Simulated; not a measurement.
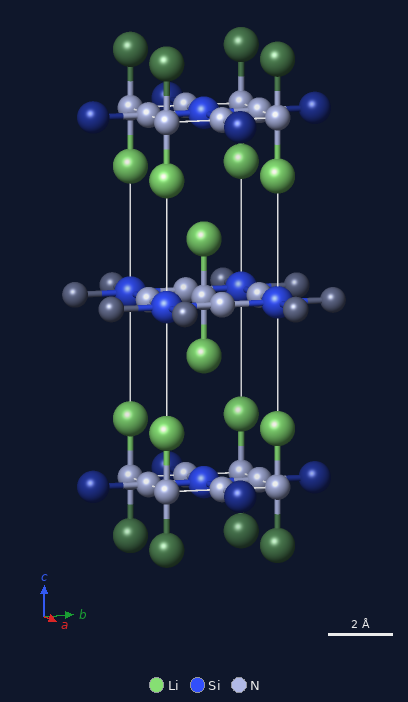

*The structure as given in the input (ball-and-stick view of the cell 2 times as large as that of the calculation, set on its symmetry axes, seen slightly off an axis; neighbours outside the cell are drawn fainter). An atom can appear more than once, as a periodic image.*

# Geometry relaxation, with input and output: Li₂SiN₃ (part 1 of 2)

System: Li₂SiN₃ (6 atoms in the cell).
Method: DFT PBE, scalar-relativistic, plane waves, PAW, no spin polarisation.

The structure was made by a generator, so it may or may not be a known phase.

### The input
```yaml
crystal:
  lattice:
    - [-1.8281180346, 1.8281180346, 5.8431145571]
    - [1.8281180346, -1.8281180346, 5.8431145571]
    - [1.8281180346, 1.8281180346, -5.8431145571]
  atoms:
    - { symbol: Li, position: [0.8419071414, 0.8419071414, 0.0] }
    - { symbol: Li, position: [0.1580928586, 0.1580928586, 0.0] }
    - { symbol: Si, position: [0.5, 0.5, 0.0] }
    - { symbol: "N", position: [0.5, 0.0, 0.5] }
    - { symbol: "N", position: [0.0, 0.5, 0.5] }
    - { symbol: "N", position: [0.0, 0.0, 0.0] }
basis:
  ecutwfc: 420
kpoints:
  mp_grid: { grid: [14, 14, 14] }
hamiltonian:
  xc: pbe
scf:
  occupations: { method: gaussian, width: 0.1 }
output:
  forces: true
  stress: true
  eigenvalues: true
  write_density: true
  write_potential: true
  elf: true
  volumetric_format: npy
relax:
  adjacent_minimum: "off"
  f_tol: 0.01
  max_steps: 80
  cell: { stress_tol: 0.05 }
```

Machine: 1 thread of Intel Xeon @ 2.50GHz (Skylake/Cascade Lake), 189 GiB of memory available, shared host.

Command:
```bash
dft run input.yaml --threads 1 --pin off --max-ram 2560MiB --backend cpu --events-out ev --progress --plain --runs-dir out
```

### Log
```
basis.fft_grid_basis auto: the FFT boxes are laid along the combinations [[1, -1, 0], [0, 1, 0], [1, 0, 1]] of the cell's own vectors, 5.171, 6.390 and 3.656 Å long. The dense box has 36×45×25 points. Along the cell's own vectors, as sized, it would have 45×45×45, 2.25 times as many. Of the 16 symmetry operations that the crystal satisfies within crystal.symmetry.tolerance (time reversal apart; of a slab, those that keep its plane) the dense box along the cell's own vectors carries 16, and the one as laid loses 14 of those. basis.fft_grid_basis: typed keeps the cell's own vectors: state it where this run's energies or levels are differenced outside the engine with another run's, or held beside a run that keeps those vectors. Those combinations have planes normal to reciprocal vector 3, as the cell's own vectors have. Each planar average written beside output.write_density, output.write_potential has a row for each plane of the box: 25. The volumetric files lie along those combinations, not along the cell's own vectors: a cube or XSF file states them, and fields.json those of NumPy files.
Engine: dft, x86_64-unknown-linux-gnu
Pseudopotentials: kind: paw
Pseudopotential: Li, paw, valence charge 3, recommended cutoff 420 eV (normal), Li.paw
Pseudopotential: Si, paw, valence charge 4, recommended cutoff 420 eV (normal), Si.paw
Pseudopotential: N, paw, valence charge 5, recommended cutoff 420 eV (normal), N.paw
Functional definition: PBE
  parameter kappa = 0.804
  parameter beta = 0.06672455060314922
  exchange = pbe_x(kappa = kappa, mu = beta*pi^2/3)
  correlation = pbe_c(beta = beta)
Crystal: 6 atoms, lattice volume = 78.111 Å³
Basis set: ecut = 420 eV, 1543 PW (Γ), FFT grids on a1−a2, a2, a1+a3, exchange–correlation on 72×90×50 points (8 copies of the dense FFT grid, shifted against one another)
Bands: 19, of which v1, the nominal top of the filled ones, is band 13 counted from 1 (12 counted from 0)
Symmetry: 16 space group operations
Space group: I4/mmm (ITA 139), of the structure as read, at distance tolerance 4.3e-5 Å
k-points: 244 of 2744
Non-local potential: Li, projectors of the file, l = 0: 3, l = 1: 2, l = 2: 1
Non-local potential: Si, projectors of the file, l = 0: 2, l = 1: 2, l = 2: 2
Non-local potential: N, projectors of the file, l = 0: 2, l = 1: 2, l = 2: 1
PAW form: soft (Blöchl's): semilocal exchange-correlation on the pseudo side does not see the compensation charge
PAW one-centre angular grid: Li, 110 points (default); XC on 64 Gauss nodes
PAW one-centre angular grid: Si, 110 points (default); XC on 64 Gauss nodes
PAW one-centre angular grid: N, 110 points (default); XC on 64 Gauss nodes
Initial density: superposition of atomic densities (neutral atoms: chi_scale 0, normalization atom), corrected by the library's trained network
Initial wavefunctions: pseudopotential atomic-orbital guess
Functional: x = pbe(κ = 0.804, μ = 0.2195149727645171), c = pbe(β = 0.06672455060314922)
SCF iter   1: F=—  HF=-2193.073261 eV  |F-HF|=—  |Δ(HF+E_count)|=         —  Δρ=1.60e-2  dr2=4.72e-1  ethr=1.77e-3  ⟨swp⟩=5.7  Hψ=25339  notcnv=0  defer=12
preconditioner: auto → Kerker (q_TF=auto, 2.256 Å⁻¹)  [metal: Δε(μ)=0.008 eV  Ē_g=10.910 eV  σ=0.100 eV  W_gap=0.04  n_scr=12 (ndim 8)  ℏωp=19.0 eV  f_vac=0.000  D(μ)=2.14/eV (n_scr^D=12)]
SCF iter   2: F=—  HF=-2193.020831 eV  |F-HF|=—  |Δ(HF+E_count)|=   5.24e-2  Δρ=7.31e-3  dr2=1.29e-1  ethr=1.77e-3  ⟨swp⟩=1.0  Hψ=6588  notcnv=0  defer=11
SCF iter   3: F=—  HF=-2192.999250 eV  |F-HF|=—  |Δ(HF+E_count)|=   2.16e-2  Δρ=1.77e-3  dr2=7.16e-3  ethr=5.18e-4  ⟨swp⟩=1.1  Hψ=4307  notcnv=0  defer=24
SCF iter   4: F=—  HF=-2192.997412 eV  |F-HF|=—  |Δ(HF+E_count)|=   1.84e-3  Δρ=4.08e-4  dr2=3.01e-4  ethr=2.86e-5  ⟨swp⟩=1.3  Hψ=5189  notcnv=0  defer=87
SCF iter   5: F=—  HF=-2192.997369 eV  |F-HF|=—  |Δ(HF+E_count)|=   4.30e-5  Δρ=8.83e-5  dr2=5.62e-6  ethr=1.21e-6  ⟨swp⟩=2.2  Hψ=6025  notcnv=0  defer=117
SCF iter   6: F=—  HF=-2192.997440 eV  |F-HF|=—  |Δ(HF+E_count)|=   7.09e-5  Δρ=2.21e-5  dr2=4.53e-7  ethr=2.25e-8  ⟨swp⟩=2.5  Hψ=7093  notcnv=0  defer=203
SCF iter   7: F=-2192.997440 eV  HF=-2192.997440 eV  |F-HF|=4.40e-9  |Δ(HF+E_count)|=   7.12e-8  Δρ=4.11e-6  dr2=1.23e-8  ethr=4.00e-10  ⟨swp⟩=13.1  Hψ=32314  notcnv=0
SCF 1 converged in 7 iterations: F = -2192.997440 eV  dr2 = 1.23e-8
  greatest PAW one-centre occupation: 1.000 electrons in one spin orbital (limit 2), on the Li atom at site 1 (counted from 0), in its partial waves of l = 0
relax step   1: F+E_penalty+E_count = -2192.99744008 eV  Δ(F+E_penalty+E_count) = +0.000e0 eV  max|allowed force component| = 2.927e-2 eV/Å  Δτ_max = 0.0000 Å  P = -0.097 GPa  Ω = 78.111 Å³  (7 SCF iters, dr2 threshold 1.00e-7 eV, accepted)
Crystal: 6 atoms, lattice volume = 78.302 Å³
Initial density: handed on by an earlier stage of this run
Initial wavefunctions: those handed on with the density
iter 1 solved again at ethr=3.53e-6 eV; its pass at ethr=3.10e-3 eV (dr2=8.82e-4 eV) is discarded
SCF iter   1: F=—  HF=-2192.997204 eV  |F-HF|=—  |Δ(HF+E_count)|=         —  Δρ=7.76e-4  dr2=9.44e-4  ethr=3.53e-6  ⟨swp⟩=2.1  Hψ=25170  notcnv=0
preconditioner: auto → Kerker (q_TF=auto, 2.256 Å⁻¹)  [metal: Δε(μ)=0.011 eV  Ē_g=10.941 eV  σ=0.100 eV  W_gap=0.06  n_scr=12 (ndim 8)  ℏωp=18.9 eV  f_vac=0.000  D(μ)=2.17/eV (n_scr^D=12)]
SCF iter   2: F=—  HF=-2192.997137 eV  |F-HF|=—  |Δ(HF+E_count)|=   6.68e-5  Δρ=3.60e-4  dr2=2.25e-4  ethr=3.53e-6  ⟨swp⟩=1.0  Hψ=4636  notcnv=0
SCF iter   3: F=—  HF=-2192.997118 eV  |F-HF|=—  |Δ(HF+E_count)|=   1.94e-5  Δρ=5.93e-5  dr2=7.03e-6  ethr=9.01e-7  ⟨swp⟩=1.0  Hψ=4636  notcnv=0
SCF iter   4: F=—  HF=-2192.997185 eV  |F-HF|=—  |Δ(HF+E_count)|=   6.71e-5  Δρ=1.56e-5  dr2=2.56e-7  ethr=2.81e-8  ⟨swp⟩=1.0  Hψ=4671  notcnv=0
iter 5 did not close the SCF: its close was put off for the readings that it lacked (scf_convergence_deferred on its scf_iter line)
SCF iter   5: F=-2192.997185 eV  HF=-2192.997185 eV  |F-HF|=6.02e-9  |Δ(HF+E_count)|=   3.56e-8  Δρ=4.34e-6  dr2=1.90e-8  ethr=1.02e-9  ⟨swp⟩=2.6  Hψ=6900  notcnv=0
SCF iter   6: F=-2192.997185 eV  HF=-2192.997185 eV  |F-HF|=6.05e-10  |Δ(HF+E_count)|=   2.18e-9  Δρ=1.34e-6  dr2=1.98e-9  ethr=7.61e-11  ⟨swp⟩=5.9  Hψ=23926  notcnv=0
SCF 2 converged in 6 iterations: F = -2192.997185 eV  dr2 = 1.98e-9
relax step   2: F+E_penalty+E_count = -2192.99718490 eV  Δ(F+E_penalty+E_count) = +2.552e-4 eV  max|allowed force component| = 1.061e-2 eV/Å  Δτ_max = 0.0067 Å  P = -0.060 GPa  Ω = 78.302 Å³  energy of the carried Pulay correction = -4.165e-4 eV  (6 SCF iters, dr2 threshold 5.36e-8 eV, accepted)
Crystal: 6 atoms, lattice volume = 78.352 Å³
iter 1 solved again at ethr=6.68e-7 eV; its pass at ethr=3.10e-3 eV (dr2=1.67e-4 eV) is discarded
SCF iter   1: F=—  HF=-2192.997045 eV  |F-HF|=—  |Δ(HF+E_count)|=         —  Δρ=3.31e-4  dr2=1.74e-4  ethr=6.68e-7  ⟨swp⟩=1.3  Hψ=23376  notcnv=0
preconditioner: auto → Kerker (q_TF=auto, 2.255 Å⁻¹)  [metal: Δε(μ)=0.014 eV  Ē_g=10.941 eV  σ=0.100 eV  W_gap=0.08  n_scr=12 (ndim 8)  ℏωp=18.9 eV  f_vac=0.000  D(μ)=2.18/eV (n_scr^D=12)]
SCF iter   2: F=—  HF=-2192.997032 eV  |F-HF|=—  |Δ(HF+E_count)|=   1.24e-5  Δρ=1.52e-4  dr2=4.13e-5  ethr=6.68e-7  ⟨swp⟩=1.0  Hψ=4636  notcnv=0
SCF iter   3: F=—  HF=-2192.997098 eV  |F-HF|=—  |Δ(HF+E_count)|=   6.52e-5  Δρ=2.50e-5  dr2=1.13e-6  ethr=1.65e-7  ⟨swp⟩=1.0  Hψ=4636  notcnv=0
SCF iter   4: F=—  HF=-2192.997096 eV  |F-HF|=—  |Δ(HF+E_count)|=   1.89e-6  Δρ=6.11e-6  dr2=3.91e-8  ethr=4.51e-9  ⟨swp⟩=1.3  Hψ=4761  notcnv=0
iter 5 did not close the SCF: its close was put off for the readings that it lacked (scf_convergence_deferred on its scf_iter line)
SCF iter   5: F=-2192.997096 eV  HF=-2192.997096 eV  |F-HF|=8.72e-10  |Δ(HF+E_count)|=   3.56e-9  Δρ=1.47e-6  dr2=2.81e-9  ethr=1.56e-10  ⟨swp⟩=2.5  Hψ=7139  notcnv=0
SCF iter   6: F=-2192.997096 eV  HF=-2192.997096 eV  |F-HF|=6.23e-11  |Δ(HF+E_count)|=  2.81e-10  Δρ=3.91e-7  dr2=2.02e-10  ethr=1.12e-11  ⟨swp⟩=5.3  Hψ=21447  notcnv=0
SCF 3 converged in 6 iterations: F = -2192.997096 eV  dr2 = 2.02e-10
relax step   3: F+E_penalty+E_count = -2192.99709576 eV  Δ(F+E_penalty+E_count) = +8.914e-5 eV  max|allowed force component| = 7.465e-4 eV/Å  Δτ_max = 0.0027 Å  P = -0.018 GPa  Ω = 78.352 Å³  energy of the carried Pulay correction = -5.262e-4 eV  (6 SCF iters, dr2 threshold 9.65e-9 eV, accepted)
Initial wavefunctions: pseudopotential atomic-orbital guess (no wavefunctions were taken with the density)
iter 1 solved again at ethr=2.48e-7 eV; its pass at ethr=3.10e-3 eV (dr2=6.19e-5 eV) is discarded
SCF iter   1: F=—  HF=-2192.997666 eV  |F-HF|=—  |Δ(HF+E_count)|=         —  Δρ=2.23e-5  dr2=6.21e-8  ethr=2.48e-7  ⟨swp⟩=2.7  Hψ=35942  notcnv=0
preconditioner: auto → Kerker (q_TF=auto, 2.255 Å⁻¹)  [metal: Δε(μ)=0.016 eV  Ē_g=10.939 eV  σ=0.100 eV  W_gap=0.09  n_scr=12 (ndim 8)  ℏωp=18.9 eV  f_vac=0.000  D(μ)=2.19/eV (n_scr^D=12)]
SCF iter   2: F=—  HF=-2192.997735 eV  |F-HF|=—  |Δ(HF+E_count)|=   6.86e-5  Δρ=1.17e-5  dr2=1.30e-8  ethr=2.48e-10  ⟨swp⟩=2.4  Hψ=7882  notcnv=0
SCF iter   3: F=—  HF=-2192.997735 eV  |F-HF|=—  |Δ(HF+E_count)|=   8.77e-8  Δρ=1.61e-6  dr2=3.61e-10  ethr=5.21e-11  ⟨swp⟩=2.0  Hψ=7220  notcnv=0
iter 4 did not close the SCF: its close was put off for the readings that it lacked (scf_convergence_deferred on its scf_iter line)
SCF iter   4: F=-2192.997735 eV  HF=-2192.997735 eV  |F-HF|=3.82e-11  |Δ(HF+E_count)|=   1.74e-9  Δρ=3.14e-7  dr2=3.37e-11  ethr=1.44e-12  ⟨swp⟩=2.0  Hψ=7178  notcnv=0
iter 5 did not close the SCF: its close was put off for the readings that it lacked (scf_convergence_deferred on its scf_iter line)
SCF iter   5: F=-2192.997735 eV  HF=-2192.997735 eV  |F-HF|=2.27e-12  |Δ(HF+E_count)|=  5.32e-11  Δρ=5.71e-8  dr2=4.52e-12  ethr=1.00e-12  ⟨swp⟩=1.0  Hψ=4636  notcnv=0
iter 6 did not close the SCF: its close was put off for the readings that it lacked (scf_convergence_deferred on its scf_iter line)
SCF iter   6: F=-2192.997735 eV  HF=-2192.997735 eV  |F-HF|=0.00e0  |Δ(HF+E_count)|=  4.55e-13  Δρ=9.40e-9  dr2=1.11e-13  ethr=1.00e-12  ⟨swp⟩=1.0  Hψ=4636  notcnv=0
iter 7 did not close the SCF: its close was put off for the readings that it lacked (scf_convergence_deferred on its scf_iter line)
SCF iter   7: F=-2192.997735 eV  HF=-2192.997735 eV  |F-HF|=4.55e-13  |Δ(HF+E_count)|=    0.00e0  Δρ=3.25e-9  dr2=5.51e-15  ethr=1.00e-12  ⟨swp⟩=1.0  Hψ=4636  notcnv=0
SCF iter   8: F=-2192.997735 eV  HF=-2192.997735 eV  |F-HF|=4.55e-13  |Δ(HF+E_count)|=    0.00e0  Δρ=8.86e-10  dr2=5.66e-16  ethr=1.00e-12  ⟨swp⟩=2.2  Hψ=12592  notcnv=0
SCF 4 converged in 8 iterations: F = -2192.997735 eV  dr2 = 5.66e-16
relax step   4: F+E_penalty+E_count = -2192.99773471 eV  Δ(F+E_penalty+E_count) = -6.390e-4 eV  max|allowed force component| = 7.637e-4 eV/Å  Δτ_max = 0.0000 Å  P = -0.005 GPa  Ω = 78.352 Å³  stress off target by 6.79e-2 GPa  SCF on the basis re-selected at this cell (its energy is not comparable with the rows above)  (8 SCF iters)
basis re-selected at this cell: Δ(F+E_penalty+E_count) = -6.390e-4 eV, ΔP = +0.013 GPa vs the last step (what re-selecting the basis moved, of the pressure what is left beyond the Pulay correction that the steps carried, after the strain that the cell walked since its last selection, with what the two solves' SCF thresholds leave and, on support functions, any second-order correction that the steps lacked; it is no measure of the basis error at this ecutwfc). This SCF's stress stands 6.79e-2 GPa from its target on what of the cell is left free (relax.cell.stress_tol is 5.00e-2 GPa) and its largest allowed force component is 7.64e-4 eV/Å (relax.f_tol is 1.00e-2 eV/Å): not within both, so this SCF does not close the relaxation
Crystal: 6 atoms, lattice volume = 78.521 Å³
iter 1 solved again at ethr=7.48e-7 eV; its pass at ethr=3.10e-3 eV (dr2=1.87e-4 eV) is discarded
SCF iter   1: F=—  HF=-2192.997297 eV  |F-HF|=—  |Δ(HF+E_count)|=         —  Δρ=4.32e-4  dr2=2.17e-4  ethr=7.48e-7  ⟨swp⟩=2.1  Hψ=25181  notcnv=0
preconditioner: auto → Kerker (q_TF=auto, 2.254 Å⁻¹)  [metal: Δε(μ)=0.026 eV  Ē_g=10.917 eV  σ=0.100 eV  W_gap=0.14  n_scr=12 (ndim 8)  ℏωp=18.9 eV  f_vac=0.000  D(μ)=2.18/eV (n_scr^D=12)]
SCF iter   2: F=—  HF=-2192.997291 eV  |F-HF|=—  |Δ(HF+E_count)|=   6.41e-6  Δρ=2.05e-4  dr2=4.72e-5  ethr=7.48e-7  ⟨swp⟩=1.0  Hψ=4636  notcnv=0
SCF iter   3: F=—  HF=-2192.997359 eV  |F-HF|=—  |Δ(HF+E_count)|=   6.75e-5  Δρ=3.47e-5  dr2=1.24e-6  ethr=1.89e-7  ⟨swp⟩=1.0  Hψ=4636  notcnv=0
SCF iter   4: F=—  HF=-2192.997355 eV  |F-HF|=—  |Δ(HF+E_count)|=   3.18e-6  Δρ=8.32e-6  dr2=7.16e-8  ethr=4.96e-9  ⟨swp⟩=1.1  Hψ=4653  notcnv=0
iter 5 did not close the SCF: its close was put off for the readings that it lacked (scf_convergence_deferred on its scf_iter line)
SCF iter   5: F=-2192.997355 eV  HF=-2192.997355 eV  |F-HF|=1.28e-10  |Δ(HF+E_count)|=   3.43e-9  Δρ=2.04e-6  dr2=4.58e-9  ethr=2.87e-10  ⟨swp⟩=2.4  Hψ=7745  notcnv=0
SCF iter   6: F=-2192.997355 eV  HF=-2192.997355 eV  |F-HF|=1.59e-11  |Δ(HF+E_count)|=   1.07e-9  Δρ=5.35e-7  dr2=3.15e-10  ethr=1.83e-11  ⟨swp⟩=5.3  Hψ=21969  notcnv=0
SCF 5 converged in 6 iterations: F = -2192.997355 eV  dr2 = 3.15e-10
relax step   5: F+E_penalty+E_count = -2192.99735533 eV  Δ(F+E_penalty+E_count) = +3.794e-4 eV  max|allowed force component| = 3.870e-3 eV/Å  Δτ_max = 0.0044 Å  P = +0.006 GPa  Ω = 78.521 Å³  energy of the carried Pulay correction = -4.372e-4 eV  (6 SCF iters, dr2 threshold 1.15e-8 eV, accepted)
iter 1 solved again at ethr=2.47e-7 eV; its pass at ethr=3.10e-3 eV (dr2=6.17e-5 eV) is discarded
SCF iter   1: F=—  HF=-2192.997716 eV  |F-HF|=—  |Δ(HF+E_count)|=         —  Δρ=1.91e-5  dr2=3.09e-8  ethr=2.47e-7  ⟨swp⟩=2.7  Hψ=35886  notcnv=0
eigensolver tolerance schedule: the retry pair's looser diagonalisation over-reported the residual by 1997.00 of it (diagonalisation noise at 0.19 of the residual, at the tolerance the schedule requests for it); recorded, not acted on — ethr = c·dr2/N_el stays at c = 1.0e-1
preconditioner: auto → Kerker (q_TF=auto, 2.254 Å⁻¹)  [metal: Δε(μ)=0.024 eV  Ē_g=10.915 eV  σ=0.100 eV  W_gap=0.13  n_scr=12 (ndim 8)  ℏωp=18.9 eV  f_vac=0.000  D(μ)=2.19/eV (n_scr^D=12)]
SCF iter   2: F=—  HF=-2192.997783 eV  |F-HF|=—  |Δ(HF+E_count)|=   6.71e-5  Δρ=9.95e-6  dr2=6.51e-9  ethr=1.24e-10  ⟨swp⟩=2.8  Hψ=8419  notcnv=0
SCF iter   3: F=—  HF=-2192.997783 eV  |F-HF|=—  |Δ(HF+E_count)|=   3.97e-7  Δρ=1.62e-6  dr2=3.72e-10  ethr=2.60e-11  ⟨swp⟩=2.0  Hψ=7220  notcnv=0
iter 4 did not close the SCF: its close was put off for the readings that it lacked (scf_convergence_deferred on its scf_iter line)
SCF iter   4: F=-2192.997783 eV  HF=-2192.997783 eV  |F-HF|=1.00e-10  |Δ(HF+E_count)|=   8.70e-9  Δρ=3.11e-7  dr2=5.16e-11  ethr=1.49e-12  ⟨swp⟩=2.5  Hψ=7123  notcnv=0
iter 5 did not close the SCF: its close was put off for the readings that it lacked (scf_convergence_deferred on its scf_iter line)
SCF iter   5: F=-2192.997783 eV  HF=-2192.997783 eV  |F-HF|=1.36e-12  |Δ(HF+E_count)|=  1.23e-10  Δρ=6.62e-8  dr2=6.87e-12  ethr=1.00e-12  ⟨swp⟩=1.0  Hψ=4636  notcnv=0
iter 6 did not close the SCF: its close was put off for the readings that it lacked (scf_convergence_deferred on its scf_iter line)
SCF iter   6: F=-2192.997783 eV  HF=-2192.997783 eV  |F-HF|=9.09e-13  |Δ(HF+E_count)|=  9.09e-13  Δρ=1.34e-8  dr2=4.79e-13  ethr=1.00e-12  ⟨swp⟩=1.0  Hψ=4636  notcnv=0
iter 7 did not close the SCF: its close was put off for the readings that it lacked (scf_convergence_deferred on its scf_iter line)
SCF iter   7: F=-2192.997783 eV  HF=-2192.997783 eV  |F-HF|=1.82e-12  |Δ(HF+E_count)|=  9.09e-13  Δρ=5.50e-9  dr2=2.98e-14  ethr=1.00e-12  ⟨swp⟩=1.0  Hψ=4636  notcnv=0
SCF iter   8: F=-2192.997783 eV  HF=-2192.997783 eV  |F-HF|=0.00e0  |Δ(HF+E_count)|=  9.09e-13  Δρ=1.24e-9  dr2=1.23e-15  ethr=1.00e-12  ⟨swp⟩=2.2  Hψ=13498  notcnv=0
SCF 6 converged in 8 iterations: F = -2192.997783 eV  dr2 = 1.23e-15
relax step   6: F+E_penalty+E_count = -2192.99778318 eV  Δ(F+E_penalty+E_count) = -4.279e-4 eV  max|allowed force component| = 3.849e-3 eV/Å  Δτ_max = 0.0000 Å  P = +0.010 GPa  Ω = 78.521 Å³  stress off target by 6.10e-2 GPa  SCF on the basis re-selected at this cell (its energy is not comparable with the rows above)  (8 SCF iters)
basis re-selected at this cell: Δ(F+E_penalty+E_count) = -4.279e-4 eV, ΔP = +0.004 GPa vs the last step (what re-selecting the basis moved, of the pressure what is left beyond the Pulay correction that the steps carried, after the strain that the cell walked since its last selection, with what the two solves' SCF thresholds leave and, on support functions, any second-order correction that the steps lacked; it is no measure of the basis error at this ecutwfc). This SCF's stress stands 6.10e-2 GPa from its target on what of the cell is left free (relax.cell.stress_tol is 5.00e-2 GPa) and its largest allowed force component is 3.85e-3 eV/Å (relax.f_tol is 1.00e-2 eV/Å): not within both, so this SCF does not close the relaxation
Crystal: 6 atoms, lattice volume = 78.631 Å³
iter 1 solved again at ethr=2.14e-8 eV; its pass at ethr=3.10e-3 eV (dr2=5.35e-6 eV) is discarded
```

The PBE cell relaxation behind this (6 atoms in its input) took 6.6 min of wall time on one thread of Intel Xeon at 2.5 GHz (Skylake/Cascade Lake). The machine was shared with other jobs. The program was a development build.
